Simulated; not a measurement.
# TiSi: crystal structure

TiSi in the cubic space group Pm3̄m; a = 3.114 Å. The picture shows the structure after relaxing cell and atoms with PBE.

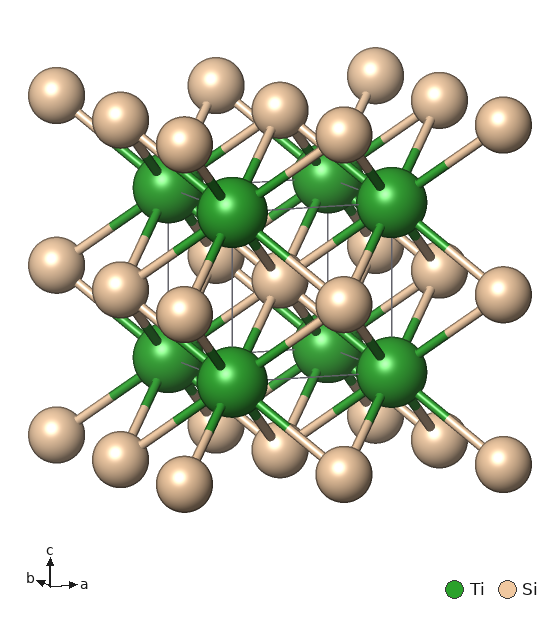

Atoms beyond the cell are drawn where they complete the neighbours of those inside.

## Read from the plot

1. By how many Si atoms is Ti surrounded, and in which shape?
2. And seen from Si: to which atoms is it bound?
3. Which formula do these two numbers give?

## Answers

1. Eight Si, at the corners of a regular cube, 2.70 Å away.
2. To eight Ti.
3. Each Ti has 8 bonds to Si and each Si has 8 to Ti, so there is 8/8 = 1 Si for each Ti: TiSi.

The structure was constructed for the calculation and doesn't come from an experiment.

Measured cost: 5.2 s on 2 threads of Arm Neoverse V2, shared host (cell relaxation, PBE, TiSi, 2 atoms, k-mesh 14×14×14, cutoff 420 eV).
